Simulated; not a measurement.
# Cu (bcc): from the first guess to the electronic structure, part 2 of 2

Task: find the zero-pressure cell of Cu (bcc) and describe its electrons. The run doesn't test whether this is the element's stable form.

unnamed code; DFT HSE06, scalar-relativistic, plane waves, PAW (the target; the first runs use scalar-relativistic PBE). Earlier steps stand in the parts before.

## 7. A single point with the electronic structure

This is Cu in the bcc structure; at room conditions it is fcc.

The input, input.yaml:

```yaml
crystal:
  lattice:
    - [-1.4428848942, 1.4428848942, 1.4428848942]
    - [1.4428848942, -1.4428848942, 1.4428848942]
    - [1.4428848942, 1.4428848942, -1.4428848942]
  atoms:
    - { symbol: Cu, position: [0.0, 0.0, 0.0] }
basis:
  ecutwfc: 420
  ecutrho_ratio: 4
kpoints:
  mp_grid: { grid: [10, 10, 10] }
  band_path:
    path:
      - [[0.0, 0.0, 0.0], [0.5, -0.5, 0.5], [0.0, 0.0, 0.5], [0.0, 0.0, 0.0], [0.25, 0.25, 0.25], [0.5, -0.5, 0.5]]
      - [[0.25, 0.25, 0.25], [0.0, 0.0, 0.5]]
    npoints: 4
hamiltonian:
  xc: hse06
scf:
  occupations: { method: gaussian, width: 0.05 }
output:
  forces: true
  stress: true
  eigenvalues: true
  populations: true
  dos: { projected: true, de: 0.02 }
  bader: false
```

Log:

```text
Warning: output.stress: scf.convergence.dr2_threshold = 1e-7 eV (the SCF's general default) is looser than the 1e-10 eV advised for a printed stress (1e-10 eV for each atom of the cell: 1). What an SCF threshold leaves in a stress goes as its square root, and in the free energy as the threshold itself, and one threshold admits the most on a small cell: of the crystals measured, under no hybrid functional and no lock of the moments, on runs that ended without the residual-converged pass, on stresses that held no estimate of that error, the worst erred by over 100 MPa in a component at 1e-7 eV an atom and by under 5 at 1e-10. Set scf.convergence.dr2_threshold to 1e-10 eV or tighter. The threshold is an SCF's pass mark: one that does not reach it within its budget of iterations ends unconverged, or closes short of it on a stop that the run arms, and scf.convergence.dr2_threshold's page says what that costs each kind of run
Warning: output.stress: scf.exx.energy_threshold = 1e-6 eV is looser than the 1e-8 eV advised for a stress under a hybrid functional (1e-8 eV for each atom of the cell: 1). Every SCF of the exchange loop can meet its threshold on dr2 while the loop round them stops early: no threshold on dr2 bounds what that leaves in the stress. Set scf.exx.energy_threshold to 1e-8 eV or tighter. The threshold is the loop's pass mark: a loop that does not reach it within its budget of cycles ends unconverged, and scf.exx.energy_threshold's page has the law
Warning: RAYON_NUM_THREADS=4 ignored (pool sized by the plan → 4); use --threads N
Engine: dft, x86_64-unknown-linux-gnu
Pseudopotentials: kind: paw
Pseudopotential: Cu, paw, valence charge 19, recommended cutoff 420 eV (normal), Cu.paw
Functional definition: HSE06
  parameter a = 0.25
  parameter omega = 0.11/bohr
  exchange = pbe_x - a*pbe_x_sr(omega) + a*exact_x_sr(omega)
  correlation = pbe_c
Crystal: 1 atoms, lattice volume = 12.016 Å³
Basis set: ecut = 420 eV, 225 PW (Γ), exchange–correlation on 36×36×36 points (8 copies of the dense FFT grid, shifted against one another)
Bands: 14, of which v1, the nominal top of the filled ones, is band 10 counted from 1 (9 counted from 0)
Symmetry: 48 space group operations
Space group: Im-3m (ITA 229), of the structure as read, at distance tolerance 2.3e-5 Å
k-points: 47 of 1000
Non-local potential: Cu, projectors of the file, l = 0: 3, l = 1: 2, l = 2: 3, l = 3: 1
PAW form: soft (Blöchl's): semilocal exchange-correlation on the pseudo side does not see the compensation charge
PAW frozen core: Cu, regenerated for the run's functional, and the local potential with it (the file was generated under x = pbe(κ = 0.804, μ = 0.2195149727645171), c = pbe(β = 0.06672455060314922))
PAW one-centre angular grid: Cu, 590 points (default); XC on 64 Gauss nodes
Initial density: superposition of atomic densities (neutral atoms: chi_scale 0, normalization atom), corrected by the library's trained network
Initial wavefunctions: pseudopotential atomic-orbital guess
Functional: x = pbe(κ = 0.804, μ = 0.2195149727645171), c = pbe(β = 0.06672455060314922), warm-up for x = pbe(κ = 0.804, μ = 0.2195149727645171) + 0.25 (exact − pbe) at short range (hse, ω = 0.20786987370883472 Å⁻¹), c = pbe(β = 0.06672455060314922); HSE06 as pw.x's `hse` composes it (authors' and Libxc's form: `xc: wpbeh`)
SCF iter   1: F=—  HF=-6625.115173 eV  |F-HF|=—  |Δ(HF+E_count)|=         —  Δρ=3.58e-3  dr2=8.34e-4  ethr=1.77e-3  ⟨swp⟩=7.8  Hψ=2953  notcnv=0
preconditioner: auto → none  [metal: Δε(μ)=0.065 eV  Ē_g=17.061 eV  σ=0.050 eV  W_gap=0.47  n_scr=0 (ndim 8)  ℏωp=35.5 eV  f_vac=0.000  D(μ)=0.88/eV (n_scr^D=12)]
iter 2 solved again at ethr=5.50e-8 eV; its pass at ethr=4.39e-6 eV (dr2=1.04e-5 eV) is discarded
SCF iter   2: F=—  HF=-6625.115031 eV  |F-HF|=—  |Δ(HF+E_count)|=   1.42e-4  Δρ=7.05e-4  dr2=1.06e-5  ethr=5.50e-8  ⟨swp⟩=3.8  Hψ=2785  notcnv=0
SCF iter   3: F=—  HF=-6625.115039 eV  |F-HF|=—  |Δ(HF+E_count)|=   7.47e-6  Δρ=3.66e-4  dr2=4.80e-6  ethr=5.50e-8  ⟨swp⟩=3.0  Hψ=1309  notcnv=0
SCF iter   4: F=—  HF=-6625.115042 eV  |F-HF|=—  |Δ(HF+E_count)|=   3.08e-6  Δρ=1.19e-5  dr2=4.27e-9  ethr=2.53e-8  ⟨swp⟩=3.0  Hψ=1186  notcnv=0
SCF iter   5: F=—  HF=-6625.115042 eV  |F-HF|=—  |Δ(HF+E_count)|=   3.45e-8  Δρ=3.41e-6  dr2=4.33e-10  ethr=2.25e-11  ⟨swp⟩=4.2  Hψ=1863  notcnv=0
SCF iter   6: F=-6625.115042 eV  HF=-6625.115042 eV  |F-HF|=3.73e-11  |Δ(HF+E_count)|=  1.44e-10  Δρ=1.47e-6  dr2=8.40e-11  ethr=2.28e-12  ⟨swp⟩=3.0  Hψ=1366  notcnv=0
SCF 1 converged in 6 iterations: F = -6625.115042 eV  dr2 = 8.40e-11
Initial density: handed on by an earlier stage of this run
Initial wavefunctions: those handed on with the density
Functional: x = pbe(κ = 0.804, μ = 0.2195149727645171) + 0.25 (exact − pbe) at short range (hse, ω = 0.20786987370883472 Å⁻¹), c = pbe(β = 0.06672455060314922); HSE06 as pw.x's `hse` composes it (authors' and Libxc's form: `xc: wpbeh`)
Exchange kernel: α = 0.2500, screened, ω = 0.2079 Å⁻¹, Wigner–Seitz truncation, v(0) = 1046.8168 eV·Å³, q-mesh 10×10×10, nearest image of the exchange supercell L = 24.99 Å, pair-density grid 12×12×12, without the augmentation charges, whose exchange is taken in its separable form by FFT convolution over the k-point mesh (sized by the pseudopotential files, 15×15×15 at the most), smooth part of the exact exchange by density-matrix convolution
Frozen-core exchange: fock
iter 1 solved again at ethr=2.14e-3 eV; its pass at ethr=1.00e-1 eV (dr2=4.07e-1 eV) is discarded
SCF iter   1: F=—  HF=-6624.191411 eV  |F-HF|=—  |Δ(HF+E_count)|=         —  Δρ=7.80e-2  dr2=4.65e-1  ethr=2.14e-3  ⟨swp⟩=2.0  Hψ=2634  notcnv=0
preconditioner: auto → none  [insulator: Δε(μ)=0.108 eV  Ē_g=20.027 eV  σ=0.050 eV  W_gap=0.72  n_scr=0 (ndim 8)  ℏωp=35.5 eV  f_vac=0.000  D(μ)=0.93/eV (n_scr^D=12)]
SCF iter   2: F=—  HF=-6624.194071 eV  |F-HF|=—  |Δ(HF+E_count)|=   2.66e-3  Δρ=6.46e-2  dr2=3.04e-1  ethr=2.14e-3  ⟨swp⟩=3.1  Hψ=1781  notcnv=0
SCF iter   3: F=—  HF=-6624.096139 eV  |F-HF|=—  |Δ(HF+E_count)|=   9.79e-2  Δρ=1.28e-2  dr2=1.59e-2  ethr=1.38e-3  ⟨swp⟩=3.0  Hψ=1550  notcnv=0
SCF iter   4: F=—  HF=-6624.093827 eV  |F-HF|=—  |Δ(HF+E_count)|=   2.31e-3  Δρ=1.60e-3  dr2=2.49e-3  ethr=6.64e-5  ⟨swp⟩=2.3  Hψ=1328  notcnv=0
SCF iter   5: F=—  HF=-6624.106806 eV  |F-HF|=—  |Δ(HF+E_count)|=   1.30e-2  Δρ=6.46e-3  dr2=3.11e-3  ethr=1.00e-6  ⟨swp⟩=3.3  Hψ=1560  notcnv=0
SCF iter   6: F=—  HF=-6624.106148 eV  |F-HF|=—  |Δ(HF+E_count)|=   6.59e-4  Δρ=7.66e-4  dr2=9.82e-5  ethr=1.00e-6  ⟨swp⟩=4.0  Hψ=1650  notcnv=0
SCF iter   7: F=—  HF=-6624.106353 eV  |F-HF|=—  |Δ(HF+E_count)|=   2.06e-4  Δρ=1.20e-3  dr2=1.11e-4  ethr=2.35e-7  ⟨swp⟩=2.2  Hψ=1121  notcnv=0
SCF iter   8: F=-6624.106328 eV  HF=-6624.106329 eV  |F-HF|=4.89e-7  |Δ(HF+E_count)|=   2.46e-5  Δρ=7.51e-5  dr2=5.67e-7  ethr=2.35e-7  ⟨swp⟩=3.0  Hψ=1315  notcnv=0
SCF 2 stopped early in 8 iterations: F = -6624.106328 eV  dr2 = 5.67e-7
hybrid outer 1: dexx = +1.411e-2 eV, tail = 9.22e-5 eV
Exchange kernel: α = 0.2500, screened, ω = 0.2079 Å⁻¹, Wigner–Seitz truncation, v(0) = 1046.8168 eV·Å³, q-mesh 10×10×10, nearest image of the exchange supercell L = 24.99 Å, pair-density grid 12×12×12, without the augmentation charges, whose exchange is taken in its separable form by FFT convolution over the k-point mesh (sized by the pseudopotential files, 15×15×15 at the most), smooth part of the exact exchange by density-matrix convolution
Frozen-core exchange: fock
SCF iter   1: F=—  HF=-6624.106705 eV  |F-HF|=—  |Δ(HF+E_count)|=         —  Δρ=7.62e-5  dr2=1.55e-7  ethr=2.43e-6  ⟨swp⟩=3.1  Hψ=1507  notcnv=0
preconditioner: auto → none  [insulator: Δε(μ)=0.209 eV  Ē_g=19.543 eV  σ=0.050 eV  W_gap=0.73  n_scr=0 (ndim 8)  ℏωp=35.5 eV  f_vac=0.000  D(μ)=0.90/eV (n_scr^D=12)]
SCF iter   2: F=—  HF=-6624.106706 eV  |F-HF|=—  |Δ(HF+E_count)|=   1.07e-6  Δρ=4.32e-5  dr2=6.78e-8  ethr=6.24e-10  ⟨swp⟩=4.2  Hψ=2126  notcnv=0
SCF iter   3: F=-6624.106706 eV  HF=-6624.106706 eV  |F-HF|=4.08e-9  |Δ(HF+E_count)|=   7.51e-9  Δρ=1.55e-5  dr2=5.26e-9  ethr=3.11e-10  ⟨swp⟩=2.0  Hψ=1108  notcnv=0
SCF 3 converged in 3 iterations: F = -6624.106706 eV  dr2 = 5.26e-9
  Residual-converged pass: ⟨swp⟩=3.0  Hψ=1460  notcnv=0  max |occ|·‖R‖ = 2.4e-6 eV (tolerance 2.4e-6 eV)  dr2=5.07e-9  dr2_onsite=1.43e-9  max |Δocc| = 3.3e-14
hybrid outer 2: dexx = +5.889e-7 eV, tail = 7.23e-8 eV, Δε = 9.61e-3 eV (about 4.23e-4 eV left of the loop's levels)
NSCF: frozen V_eff on 26 k-points
hybrid SCF converged: 2 outer / 11 inner (+6 warm-up), last move |dexx| = 5.89e-7 eV, tail = 7.23e-8 eV
Stability not checked: this state was not tested for a lower state beside it, because the functional holds exact exchange (a hybrid, or Hartree-Fock), whose exchange loop this test does not read (fock_operator; see scf.lower_state_search)
Free energy (F): -6624.106707 eV
Frozen-core exchange: fock
Harris-Foulkes:  -6624.106707 eV  (|F-HF|=4.08e-9)
Internal energy: -6624.105583 eV  (E = F + TS)
E sigma→0 (E₀):  -6624.106145 eV
Entropy (-TS):   -0.001124 eV (-1.124 meV/atom)
Fermi energy:    15.961470 eV
--- Per-component energies (eV) ---
  E_band       = -422.723852
  E_kinetic    = 300.846677
  E_local      = -4107.549720  (includes V_loc(G=0)·N_el)
  E_nonlocal   = 401.614222
  E_hartree    = 1819.700738
  E_xc         = -71.262731
  E_vxc        = -91.087654  (∫ρ·V_xc dr)
  E_exx        = -108.898698  (= α·E_x^exact, valence–valence)
  E_paw        = -1580.570472  (= ΣΔE_a)
  E_vpaw       = -348.155785  (= ΣTr[D̂ρ^β])
  E_aug_tail   = 0.000316  (compensation charges beyond the density's cutoff)
  E_ewald      = -3277.760666
  E_core_change = -0.225266  (= ΣΔE_core)
  E_smearing   = -0.001124  (= −TS)
  E_closure    = 0.000017  (closes the sum)
  Σ components = -6624.106707   (vs F -6624.106707, Δ=0.00e0)
--- Forces (eV/Å), atoms counted from 1 ---
  atom   1  Cu     0.00000000    -0.00000000    -0.00000000
  max |Σ_I F_I| component: 1.50e-29 eV/Å
--- Stress (GPa, compression-positive) ---
        0.068319      -0.000000       0.000000
       -0.000000       0.068319       0.000000
       -0.000000       0.000000       0.068319
  P = ⅓ Tr σ = 0.0683 GPa (0.683 kbar)
--- Band table (eV; the first three rows and the last of 47) ---
  k-point 0: bands = ["-102.3094", "-58.0410", "-58.0410", "-58.0410", "5.8953", "11.6235", "11.6235", "11.6235", "12.6447", "12.6447", "42.1810", "42.1810", "42.1810", "45.9318"]
  k-point 1: bands = ["-102.3079", "-58.0527", "-58.0455", "-58.0413", "6.3232", "11.5502", "11.6235", "11.7850", "12.5802", "12.6553", "38.7773", "41.0450", "41.4368", "42.9547"]
  k-point 2: bands = ["-102.3037", "-58.0834", "-58.0572", "-58.0421", "7.5340", "11.3610", "11.6177", "12.2291", "12.4976", "12.6891", "33.4131", "38.5590", "39.8086", "40.2787"]
  k-point 46: bands = ["-102.2803", "-58.1385", "-58.1385", "-58.1385", "10.0235", "10.0235", "13.3670", "13.3670", "13.3670", "25.2551", "25.2551", "25.2551", "30.7125", "30.7125"]
--- Löwdin populations: 1 site ---
  site symbol       q [e]
     0     Cu     18.8515
  spilling = 0.007816 (of n_electrons = 19.000000)
```

Wall time 1.8 min (4 threads of an x86-64 CPU, shared host); peak memory 1.4 GiB.

Result: volume 12.016 Å³/atom, pressure 0.07 GPa, no gap.

Band energies at the corners of the path (eV from the Fermi level), the three nearest on each side:

```csv
point,filled,empty
Γ,-4.34 -3.32 -3.32,
H,-2.59 -2.59 -2.59,
N,-3.13 -2.39 -0.34,5.16
P,-4.92 -3.13 -3.13,
```

Empty levels over 7.0 eV, where the set of bands solved is no longer complete, are left out.

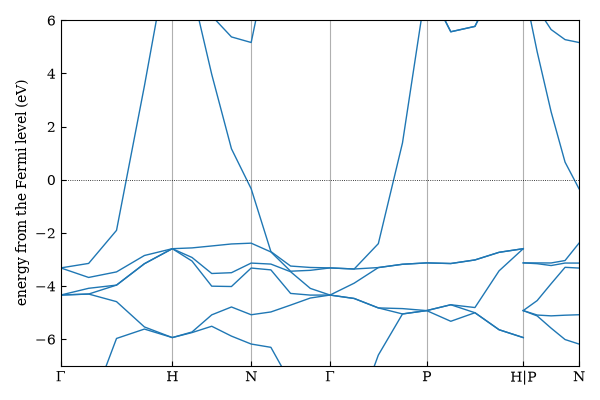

Bands along the path. Levels are joined in order of energy over 4 intervals a leg, so crossings can look like kinks. Deeper bands lie below the window.

The density of states, summed over windows 1 eV wide (Fermi level at zero):

```csv
from,to,total,Cu 3d,Cu 4s
-7,-6,0.40,0.21,0.19
-6,-5,1.70,1.54,0.15
-5,-4,3.14,3.04,0.07
-4,-3,3.55,3.50,0.03
-3,-2,1.45,1.37,0.07
-2,-1,0.23,0.11,0.10
-1,0,0.25,0.07,0.12
0,1,0.25,0.05,0.11
1,2,0.23,0.03,0.09
2,3,0.20,0.02,0.07
3,4,0.16,0.01,0.05
4,5,0.09,0.00,0.02
5,6,0.13,0.01,0.06
```

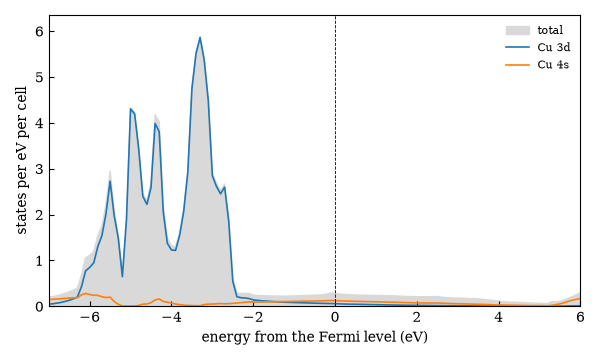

Total and projected density of states, in bins of 0.1 eV; the range shown is -7 to 6 eV.

The projection uses the shells of the potentials' files: it has no valence p orbitals on Cu, so such weight is missing from the shares.

## 8. Results

The summary covers parts 1 to 2. Changes of volume or cell count from the first structure of part 1.

| quantity | value |
| --- | --- |
| space group | Im-3m (No. 229) |
| conventional cell | a = 2.886 Å, b = 2.886 Å, c = 2.886 Å, α = 90.00°, β = 90.00°, γ = 90.00° |
| volume | 12.016 Å³/atom |
| pressure | 0.07 GPa |
| gap | none (metal) |
| states at the Fermi level | about 0.3 per eV per cell |

In words: From the first run shown, the volume went from 11.76 to 12.02 Å³/atom (+2.2 %) in 4 runs, where the pressure is zero within 0.07 GPa. There is no gap at this level of theory, though with only 0.3 states per eV per cell at the Fermi level. The program warned that the SCF threshold is loose for the stress of this hybrid run. For a metal under a hybrid functional this mesh is coarse.
